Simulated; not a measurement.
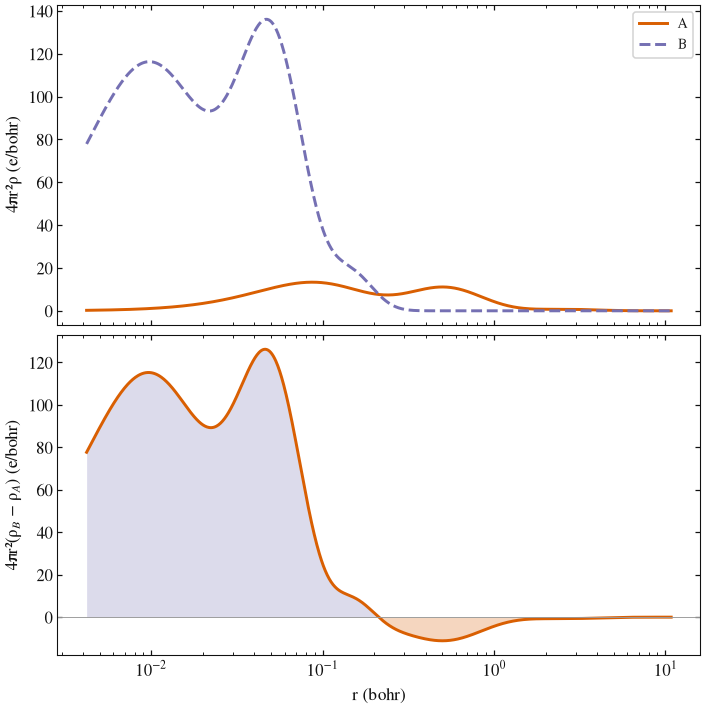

Two nuclei with the same 12 electrons, [Ne] 3s2, were computed: Mg; Po⁷²⁺. Level of theory: scalar-relativistic Kohn-Sham, r2SCAN, spin-polarised, spherical densities, finite nucleus. Computed with the in-house radial solver.

The plot shows both radial densities and the radial density of run B less that of run A; on the logarithmic r axis, areas aren't charges.

### Which run is A and which is B? Where does the charge move?

A is Mg; B is Po⁷²⁺. B holds 9.7 electrons more than A where the difference is positive (most at r = 0.046 bohr) and 9.7 electrons fewer where it is negative (most at r = 0.50 bohr), with no net change. The larger nuclear charge draws every shell in.

Of two timed runs behind this, the shorter took 0.12 s of wall time and the longer 0.16 s, on one thread (processor not recorded).
